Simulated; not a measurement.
**Tetragonal ZnSe monolayer in a perpendicular field**

What dipole does a perpendicular field induce in the tetragonal ZnSe monolayer, and does the gap follow? A positive field points along +c.

Calculated with an electronic-structure code; plane-wave DFT, PBE-D3(BJ), built-in PAW.

**1. The structure**

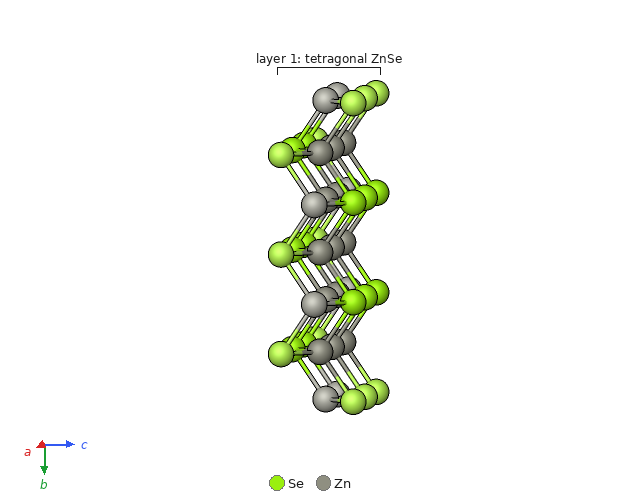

The cell as given, from the side, with the c axis across the page (selenium green, zinc grey). 2×2×1 cells are drawn. Some periodic images of atoms are drawn too.

The cell holds 4 atoms: 2 Se and 2 Zn. Cell: a = 4.000 Å, b = 4.000 Å, c = 36.386 Å, α = 90.0°, β = 90.0°, γ = 90.0°. Vacuum lies along c.

**2. Relaxing the slab**

The starting cell is a guess, so the in-plane lattice and the atoms are relaxed first, with the slab cut off from its images along the normal.

Input file input.yaml:

```yaml
crystal:
  lattice:
    - [4.0, 0.0, 0.0]
    - [0.0, 4.0, 0.0]
    - [0.0, 0.0, 36.3857259733]
  atoms:
    - { symbol: Se, position: [0.5, 0.0, 0.4630936871] }
    - { symbol: Zn, position: [0.0, 0.0, 0.5] }
    - { symbol: Zn, position: [0.5, 0.5, 0.5] }
    - { symbol: Se, position: [0.0, 0.5, 0.5369063129] }
  periodic: [true, true, false]
kpoints:
  mp_grid: { grid: [8, 8, 1] }
hamiltonian:
  xc: pbe
  dispersion: d3bj
scf:
  occupations: { method: fermi_dirac, width: 0.05 }
  convergence: { dr2_threshold: 1.0e-09 }
relax:
  f_tol: 0.004
  max_steps: 90
  cell: {}
output:
  write_potential: true
  write_density: true
  volumetric_format: npy
```

Launch:

```sh
dft run input.yaml --threads 2 --pin off --max-ram 3072MiB --backend cpu --events-out ev --progress --plain --runs-dir out
```

Numbers of over 12 decimals in the logs are rounded to 6 here.

The log of the run:

```text
Warning: relax.cell: scf.convergence.dr2_threshold = 1e-9 eV is looser than the 2.48558912083e-10 eV advised for a relaxation that steers and ends on the stress (1e-10 eV for each atom of the cell: 4, times the square of relax.cell.stress_2d_tol = 0.05 N/m over 12.7 Å (the atoms' height at the walk's start and 5 Å past either face), 3.941e-2 GPa, over a crystal's default 0.05). What an SCF threshold leaves in a stress goes as its square root, and in the free energy as the threshold itself, and one threshold admits the most on a small cell: [figures from the program's tests cut] Set scf.convergence.dr2_threshold to 2.48558912083e-10 eV or tighter. [rest of the remark cut]
Engine: dft, aarch64-unknown-linux-gnu
Pseudopotentials: kind: paw
Pseudopotential: Se, paw, valence charge 16, recommended cutoff 420 eV (normal), Se.paw
Pseudopotential: Zn, paw, valence charge 12, recommended cutoff 420 eV (normal), Zn.paw
Functional definition: PBE
  parameter kappa = 0.804
  parameter beta = 0.066725
  exchange = pbe_x(kappa = kappa, mu = beta*pi^2/3)
  correlation = pbe_c(beta = beta)
Crystal: 4 atoms, lattice volume = 582.172 Å³
Basis set: ecut = 420 eV, 11409 PW (Γ), exchange–correlation on 54×54×500 points (8 copies of the dense FFT grid, shifted against one another)
Bands: 34, of which v1, the nominal top of the filled ones, is band 28 counted from 1 (27 counted from 0)
Symmetry: 16 space group operations
Space group: P4/nmm (ITA 129), of the structure as read, at distance tolerance 8.3e-5 Å
k-points: 15 of 64
Non-local potential: Se, projectors of the file, l = 0: 2, l = 1: 2, l = 2: 3, l = 3: 1
Non-local potential: Zn, projectors of the file, l = 0: 2, l = 1: 2, l = 2: 3, l = 3: 1
PAW form: soft (Blöchl's): semilocal exchange-correlation on the pseudo side does not see the compensation charge
PAW one-centre angular grid: Se, 590 points (default); XC on 64 Gauss nodes
PAW one-centre angular grid: Zn, 590 points (default); XC on 64 Gauss nodes
Initial density: superposition of atomic densities (neutral atoms: chi_scale 0, normalization atom), corrected by the library's trained network
Initial wavefunctions: pseudopotential atomic-orbital guess
Functional: x = pbe(κ = 0.804, μ = 0.219515), c = pbe(β = 0.066725)
SCF iter   1: F=—  HF=-17578.928749 eV  |F-HF|=—  |Δ(HF+E_count)|=         —  Δρ=8.71e-4  dr2=1.59e-2  ethr=1.77e-3  ⟨swp⟩=16.4  Hψ=3660  notcnv=0
preconditioner: auto → Resta (q_TF=auto, 1.847 Å⁻¹)  ε∞=1.7  [insulator: Δε(μ)=2.062 eV  Ē_g=11.225 eV  σ=0.050 eV  W_gap=1.00  n_scr=64 (ndim 8)  ℏωp=9.2 eV  f_vac=0.833  D(μ)=0.00/eV (n_scr^D=0)  ε∞_Penn≈1.7  vacuum switching on, ρ_ref=9.1e-3 e/Å³]
SCF iter   2: F=—  HF=-17578.926854 eV  |F-HF|=—  |Δ(HF+E_count)|=   1.90e-3  Δρ=4.14e-4  dr2=1.27e-3  ethr=2.83e-5  ⟨swp⟩=3.2  Hψ=1147  notcnv=0  defer=26
SCF iter   3: F=—  HF=-17578.927270 eV  |F-HF|=—  |Δ(HF+E_count)|=   4.16e-4  Δρ=1.63e-4  dr2=2.01e-4  ethr=2.27e-6  ⟨swp⟩=3.3  Hψ=1107  notcnv=0  defer=26
SCF iter   4: F=—  HF=-17578.927740 eV  |F-HF|=—  |Δ(HF+E_count)|=   4.70e-4  Δρ=1.67e-4  dr2=1.04e-4  ethr=3.58e-7  ⟨swp⟩=2.8  Hψ=934  notcnv=0  defer=26
SCF iter   5: F=—  HF=-17578.927830 eV  |F-HF|=—  |Δ(HF+E_count)|=   9.06e-5  Δρ=4.06e-5  dr2=9.12e-6  ethr=1.86e-7  ⟨swp⟩=2.7  Hψ=900  notcnv=0  defer=26
SCF iter   6: F=—  HF=-17578.927853 eV  |F-HF|=—  |Δ(HF+E_count)|=   2.22e-5  Δρ=7.10e-6  dr2=3.42e-7  ethr=1.63e-8  ⟨swp⟩=3.1  Hψ=917  notcnv=0  defer=26
SCF iter   7: F=—  HF=-17578.927966 eV  |F-HF|=—  |Δ(HF+E_count)|=   1.13e-4  Δρ=2.10e-6  dr2=5.45e-8  ethr=6.11e-10  ⟨swp⟩=3.0  Hψ=1025  notcnv=0  defer=26
SCF iter   8: F=—  HF=-17578.927966 eV  |F-HF|=—  |Δ(HF+E_count)|=   3.83e-8  Δρ=7.25e-7  dr2=4.21e-9  ethr=9.74e-11  ⟨swp⟩=3.0  Hψ=1024  notcnv=0  defer=26
SCF iter   9: F=-17578.927966 eV  HF=-17578.927966 eV  |F-HF|=4.73e-11  |Δ(HF+E_count)|=   1.42e-9  Δρ=1.71e-7  dr2=1.45e-10  ethr=1.79e-12  ⟨swp⟩=11.6  Hψ=4185  notcnv=0
SCF 1 converged in 9 iterations: F = -17578.927966 eV  dr2 = 1.45e-10
  greatest PAW one-centre occupation: 1.000 electrons in one spin orbital (limit 2), on the Se atom at site 3 (counted from 0), in its partial waves of l = 2
relax step   1: F+E_penalty+E_count = -17578.92796574 eV  Δ(F+E_penalty+E_count) = +0.000e0 eV  max|allowed force component| = 2.005e0 eV/Å  Δτ_max = 0.0000 Å  P = +4.428 N/m  Ω = 582.172 Å³  fix = [c, alpha, beta]  reactions: c +0.000 N/m  (9 SCF iters, accepted)
Crystal: 4 atoms, lattice volume = 582.069 Å³
Initial density: handed on by an earlier stage of this run
Initial wavefunctions: those handed on with the density
iter 1 solved again at ethr=5.84e-5 eV; its pass at ethr=3.10e-3 eV (dr2=3.27e-2 eV) is discarded
SCF iter   1: F=—  HF=-17579.281231 eV  |F-HF|=—  |Δ(HF+E_count)|=         —  Δρ=2.42e-3  dr2=3.00e-2  ethr=5.84e-5  ⟨swp⟩=3.1  Hψ=3031  notcnv=0
preconditioner: auto → Resta (q_TF=auto, 1.847 Å⁻¹)  ε∞=1.7  [insulator: Δε(μ)=2.354 eV  Ē_g=10.881 eV  σ=0.050 eV  W_gap=1.00  n_scr=64 (ndim 8)  ℏωp=9.2 eV  f_vac=0.824  D(μ)=0.00/eV (n_scr^D=0)  ε∞_Penn≈1.7  vacuum switching on, ρ_ref=8.6e-3 e/Å³]
SCF iter   2: F=—  HF=-17579.274026 eV  |F-HF|=—  |Δ(HF+E_count)|=   7.21e-3  Δρ=1.06e-3  dr2=4.88e-3  ethr=5.36e-5  ⟨swp⟩=2.7  Hψ=807  notcnv=0
SCF iter   3: F=—  HF=-17579.273693 eV  |F-HF|=—  |Δ(HF+E_count)|=   3.33e-4  Δρ=2.63e-4  dr2=2.50e-4  ethr=8.71e-6  ⟨swp⟩=3.3  Hψ=1115  notcnv=0
SCF iter   4: F=—  HF=-17579.273758 eV  |F-HF|=—  |Δ(HF+E_count)|=   6.48e-5  Δρ=1.42e-4  dr2=7.57e-5  ethr=4.46e-7  ⟨swp⟩=2.5  Hψ=857  notcnv=0
SCF iter   5: F=—  HF=-17579.273758 eV  |F-HF|=—  |Δ(HF+E_count)|=   4.13e-7  Δρ=4.64e-5  dr2=1.28e-5  ethr=1.35e-7  ⟨swp⟩=2.5  Hψ=872  notcnv=0
SCF iter   6: F=—  HF=-17579.273756 eV  |F-HF|=—  |Δ(HF+E_count)|=   1.74e-6  Δρ=1.54e-5  dr2=1.27e-6  ethr=2.29e-8  ⟨swp⟩=2.9  Hψ=1008  notcnv=0
SCF iter   7: F=—  HF=-17579.273869 eV  |F-HF|=—  |Δ(HF+E_count)|=   1.13e-4  Δρ=3.76e-6  dr2=6.91e-8  ethr=2.27e-9  ⟨swp⟩=2.7  Hψ=927  notcnv=0
SCF iter   8: F=—  HF=-17579.273869 eV  |F-HF|=—  |Δ(HF+E_count)|=   1.90e-7  Δρ=1.11e-6  dr2=4.45e-9  ethr=1.23e-10  ⟨swp⟩=2.9  Hψ=1034  notcnv=0
SCF iter   9: F=-17579.273869 eV  HF=-17579.273869 eV  |F-HF|=5.46e-10  |Δ(HF+E_count)|=   1.58e-8  Δρ=1.82e-7  dr2=1.39e-10  ethr=1.79e-12  ⟨swp⟩=11.1  Hψ=3844  notcnv=0
SCF 2 converged in 9 iterations: F = -17579.273869 eV  dr2 = 1.39e-10
[...]
SCF iter   7: F=—  HF=-17579.284590 eV  |F-HF|=—  |Δ(HF+E_count)|=   1.81e-8  Δρ=6.14e-7  dr2=1.76e-9  ethr=9.66e-11  ⟨swp⟩=2.7  Hψ=975  notcnv=0
SCF iter   8: F=-17579.284590 eV  HF=-17579.284590 eV  |F-HF|=1.75e-10  |Δ(HF+E_count)|=   1.15e-8  Δρ=2.09e-7  dr2=1.53e-10  ethr=1.79e-12  ⟨swp⟩=10.7  Hψ=3633  notcnv=0
SCF 3 converged in 8 iterations: F = -17579.284590 eV  dr2 = 1.53e-10
relax step   3: F+E_penalty+E_count = -17579.28459020 eV  Δ(F+E_penalty+E_count) = -1.072e-2 eV  max|allowed force component| = 3.376e-2 eV/Å  Δτ_max = 0.0245 Å  P = +0.294 N/m  Ω = 584.326 Å³  energy of the carried Pulay correction = -1.454e-4 eV  fix = [c, alpha, beta]  reactions: c +0.000 N/m  (8 SCF iters, accepted)
[...]
relax step   4: F+E_penalty+E_count = -17579.28536596 eV  Δ(F+E_penalty+E_count) = -7.758e-4 eV  max|allowed force component| = 5.366e-3 eV/Å  Δτ_max = 0.0002 Å  P = +0.104 N/m  Ω = 587.187 Å³  energy of the carried Pulay correction = -3.376e-4 eV  fix = [c, alpha, beta]  reactions: c +0.000 N/m  (6 SCF iters, accepted)
[...]
relax step   5: F+E_penalty+E_count = -17579.28547114 eV  Δ(F+E_penalty+E_count) = -1.052e-4 eV  max|allowed force component| = 4.682e-4 eV/Å  Δτ_max = 0.0037 Å  P = +0.021 N/m  Ω = 589.368 Å³  energy of the carried Pulay correction = -4.835e-4 eV  fix = [c, alpha, beta]  reactions: c +0.000 N/m  (6 SCF iters, accepted)
Initial wavefunctions: pseudopotential atomic-orbital guess (no wavefunctions were taken with the density)
iter 1 solved again at ethr=2.64e-6 eV; its pass at ethr=3.10e-3 eV (dr2=1.48e-3 eV) is discarded
SCF iter   1: F=—  HF=-17579.275731 eV  |F-HF|=—  |Δ(HF+E_count)|=         —  Δρ=1.62e-4  dr2=3.98e-6  ethr=2.64e-6  ⟨swp⟩=4.1  Hψ=5173  notcnv=0
eigensolver tolerance schedule: the retry pair's looser diagonalisation over-reported the residual by 370.56 of it (diagonalisation noise at 0.46 of the residual, at the tolerance the schedule requests for it); recorded, not acted on — ethr = c·dr2/N_el stays at c = 1.0e-1
preconditioner: auto → Resta (q_TF=auto, 1.843 Å⁻¹)  ε∞=1.7  [insulator: Δε(μ)=2.337 eV  Ē_g=10.741 eV  σ=0.050 eV  W_gap=1.00  n_scr=64 (ndim 8)  ℏωp=9.2 eV  f_vac=0.824  D(μ)=0.00/eV (n_scr^D=0)  ε∞_Penn≈1.7  vacuum switching on, ρ_ref=8.4e-3 e/Å³]
SCF iter   2: F=—  HF=-17579.282210 eV  |F-HF|=—  |Δ(HF+E_count)|=   6.48e-3  Δρ=8.19e-5  dr2=1.41e-6  ethr=7.11e-9  ⟨swp⟩=4.3  Hψ=1429  notcnv=0
SCF iter   3: F=—  HF=-17579.285005 eV  |F-HF|=—  |Δ(HF+E_count)|=   2.80e-3  Δρ=3.12e-5  dr2=2.94e-7  ethr=2.53e-9  ⟨swp⟩=3.1  Hψ=945  notcnv=0
SCF iter   4: F=—  HF=-17579.285823 eV  |F-HF|=—  |Δ(HF+E_count)|=   8.18e-4  Δρ=5.96e-6  dr2=3.80e-8  ethr=5.26e-10  ⟨swp⟩=3.4  Hψ=1059  notcnv=0
SCF iter   5: F=—  HF=-17579.285881 eV  |F-HF|=—  |Δ(HF+E_count)|=   5.77e-5  Δρ=1.35e-6  dr2=1.84e-9  ethr=6.78e-11  ⟨swp⟩=2.9  Hψ=949  notcnv=0  defer=1
iter 6 met the thresholds in force, and the SCF goes on: an eigenvalue changes by 7.95 meV, over its tolerance of 1.05 meV (output.eigenvalues, Limitations)
SCF iter   6: F=-17579.285890 eV  HF=-17579.285889 eV  |F-HF|=9.94e-7  |Δ(HF+E_count)|=   7.97e-6  Δρ=3.09e-7  dr2=3.06e-10  ethr=1.79e-12  ⟨swp⟩=30.0  Hψ=4607  notcnv=0
iter 7 met the thresholds in force, and the SCF goes on: an eigenvalue changes by 1.03 meV, over its tolerance of 1.02 meV (output.eigenvalues, Limitations)
SCF iter   7: F=-17579.285890 eV  HF=-17579.285890 eV  |F-HF|=1.28e-7  |Δ(HF+E_count)|=   8.67e-7  Δρ=8.37e-8  dr2=3.41e-11  ethr=1.00e-12  ⟨swp⟩=9.4  Hψ=3465  notcnv=0
Mixer restart at iter 7: flushing history
SCF iter   8: F=-17579.285890 eV  HF=-17579.285890 eV  |F-HF|=1.09e-11  |Δ(HF+E_count)|=   1.28e-7  Δρ=6.93e-8  dr2=7.87e-11  ethr=1.00e-12  ⟨swp⟩=8.7  Hψ=3371  notcnv=0
SCF 6 converged in 8 iterations: F = -17579.285890 eV  dr2 = 7.87e-11
relax step   6: F+E_penalty+E_count = -17579.28588996 eV  Δ(F+E_penalty+E_count) = -4.188e-4 eV  max|allowed force component| = 3.039e-4 eV/Å  Δτ_max = 0.0000 Å  P = +0.016 N/m  Ω = 589.368 Å³  fix = [c, alpha, beta]  reactions: c +0.000 N/m  stress off target by 1.57e-2 N/m on what of the cell is left free  SCF on the basis re-selected at this cell (its energy is not comparable with the rows above)  (8 SCF iters)
basis re-selected at this cell: Δ(F+E_penalty+E_count) = -4.188e-4 eV, ΔP = -0.005 N/m vs the last step (what re-selecting the basis moved, of the pressure what is left beyond the Pulay correction that the steps carried, after the strain that the cell walked since its last selection, with what the two solves' SCF thresholds leave and, on support functions, any second-order correction that the steps lacked; it is no m [...]
WARN: The output density's exchange-correlation potential varies sharply where the density is thin. Do not read a vacuum level from v_tot or v_xc, or from such a field of the output density. On a cell that repeats whose density bears no net charge and no dipole along the vacuum's axis use v_es (v_loc + v_h of the components); under efield.dipole_correction with no amplitude use v_es + v_field, which holds any externa [...]
SCF converged after 8 iterations
an eigenvalue changed by more than its tolerance at an iteration that met the thresholds in force, so the SCF went on 2 times, its first undamped step at iteration 7: the last check found none over its tolerance
Free energy (F): -17579.285890 eV
Harris-Foulkes:  -17579.285890 eV  (|F-HF|=1.09e-11)
Internal energy: -17579.285890 eV  (E = F + TS)
E sigma→0 (E₀):  -17579.285890 eV
Fermi energy:    -4.685854 eV
--- Per-component energies (eV) ---
  E_band       = -1465.083464
  E_kinetic    = 498.547764
  E_local      = -143309.329399  (includes V_loc(G=0)·N_el)
  E_nonlocal   = 37.902378
  E_hartree    = 70982.549884
  E_xc         = -482.305114
  E_vxc        = -299.560746  (∫ρ·V_xc dr)
  E_paw        = -7479.420319  (= ΣΔE_a)
  E_vpaw       = -357.742086  (= ΣTr[D̂ρ^β])
  E_aug_tail   = -0.001882  (compensation charges beyond the density's cutoff)
  E_ewald      = 62173.644009
  E_disp       = -0.873213  (pairwise vdW)
  E_smearing   = -0.000000  (= −TS)
  E_closure    = 0.000000  (closes the sum)
  Σ components = -17579.285890   (vs F -17579.285890, Δ=0.00e0)
--- Forces (eV/Å), atoms counted from 1 ---
  atom   1  Se     0.00000000     0.00000000    -0.00030393
  atom   2  Zn     0.00000000     0.00000000    -0.00000000
  atom   3  Zn     0.00000000     0.00000000     0.00000000
  atom   4  Se    -0.00000000     0.00000000     0.00030393
  max |Σ_I F_I| component: 0.00e0 eV/Å
--- 2D stress c σ (N/m, compression-positive) ---
        0.015685       0.000000       0.000000
        0.000000       0.015685       0.000000
        0.000000       0.000000       0.000000
  P = ½ c Tr σ = 0.0157 N/m
--- Band table (eV; the first three rows and the last of 15) ---
  k-point 0: bands = [... 24 lower, -7.8618, -6.5279, -5.8974, -5.8974, -3.5603, -3.2585, -2.5968, -0.3844, ... 2 higher]
  k-point 1: bands = [... 24 lower, -7.7334, -6.4983, -6.3297, -5.9134, -3.2263, -2.9068, -1.9967, -0.5379 (-0.5379°), ... 2 higher]
  k-point 2: bands = [... 24 lower, -7.3913, -6.9568, -6.5549, -5.9843, -3.0423, -2.4497, -0.9462 (-0.9462°), -0.0810 (-0.0810°), ... 2 higher]
  k-point 14: bands = [... 24 lower, -8.1893, -8.1893, -8.1712, -8.1712, -1.9118, -1.9118, -1.6855, -1.6855, ... 2 higher]
  ° read free of the cell's end (the report's vacuum.weakly_bound_levels)
--- Relaxed structure (5 steps of the walk, 5 accepted, 1 SCFs on fresh bases) ---
  F+E_penalty+E_count = -17579.28588996 eV   max|allowed force component| = 3.039e-4 eV/Å   (the final SCF, on the basis selected at the relaxed cell)
  cell:  # Å, volume = 589.3678 Å³
    - [4.024646, 0, 0.0]
    - [0, 4.024646, 0.0]
    - [0.0, 0.0, 36.3857259733]
  atoms:
    - { symbol: Se, position: [0.5, 0, 0.458377] }
    - { symbol: Zn, position: [0, 0, 0.5] }
    - { symbol: Zn, position: [0.5, 0.5, 0.5] }
    - { symbol: Se, position: [0, 0.5, 0.541623] }
```

Elapsed: 72 s, on 2 threads of Arm Neoverse V2, shared host; peak memory 0.84 GiB; 2.4 min of CPU time.

The steps of the relaxation:

```
step  energy less that of the first step (eV)  largest force component (eV/Å)  volume (Å³)
   1                                   0.0000                          2.0054       582.17
   2                                  -0.3459                          0.3195       582.07
   3                                  -0.3566                          0.0338       584.33
   4                                  -0.3574                          0.0054       587.19
   5                                  -0.3575                          0.0005       589.37
  6*                                  -0.3579                          0.0003       589.37
```

Relaxation steps marked * repeat the geometry before them on a plane-wave basis chosen anew for their cell, so energy and pressure can jump there.

Forces are held to the 16 operations that the run works with; a distortion that breaks them can't arise in this run.

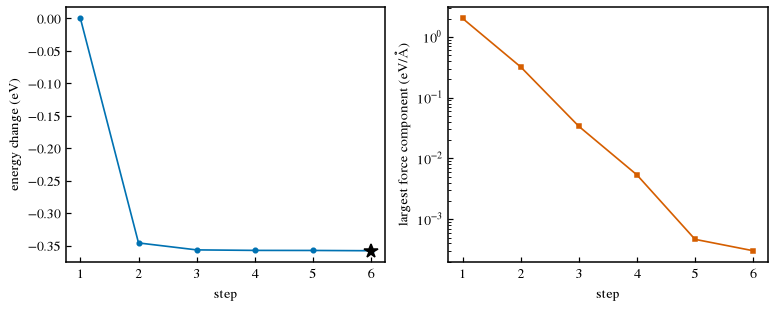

Energy and largest force along the relaxation. Stars mark steps on a basis chosen anew.

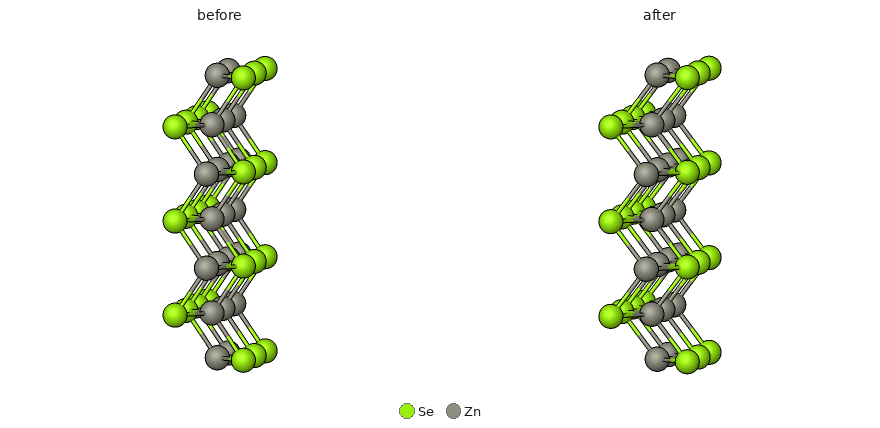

Before and after, at one scale.

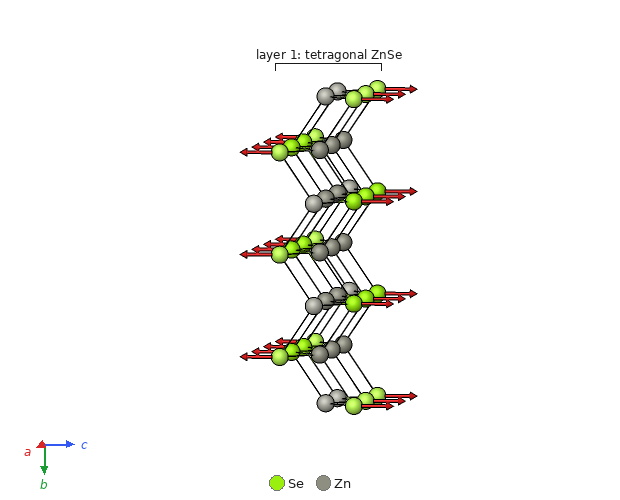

Displacements in the relaxation, exaggerated, measured against the changing cell; the longest in the cell stands for 0.17 Å. 2×2×1 cells are drawn. Some periodic images of atoms are drawn too.

```
cell as run  before  after  change
      a (Å)   4.000  4.025  +0.6 %
      b (Å)   4.000  4.025  +0.6 %
```

The atoms that moved most (Å, along periodic axes as changes of fractional coordinates times the final cell, across vacuum about the mean position):

```
atom     dx     dy      dz  length
 Se1  0.000  0.000  -0.172   0.172
 Se4  0.000  0.000   0.172   0.172
```

The relaxed structure:

```xyz
4
Lattice="4.0246 0.0000 0.0000 0.0000 4.0246 0.0000 0.0000 0.0000 36.3857" Properties=species:S:1:pos:R:3
Se    2.0123    0.0000   16.6784
Zn    0.0000    0.0000   18.1929
Zn    2.0123    2.0123   18.1929
Se    0.0000    2.0123   19.7074
```

This step gave:

```yaml
gap_on_the_k_mesh: 2.337 eV
```

The lattice constant a goes from 4.000 to 4.025 Å.

(Continued in part 2 of 2.)

[Logs are printed without paths, hosts, clocks, repeated set-up lines and the standing remarks that a program may print on its own settings, such as how far it seeks lower states.]

[Hosts, paths, dates, database ids (printed as entryN), source tags and the programs' standing remarks are cut or masked in the printed files.]

[Maps of the electrostatic potential energy from the program leave out the sawtooth potential of an applied field or a dipole correction, so their vacuum need not be flat; planar profiles and work functions include it.]
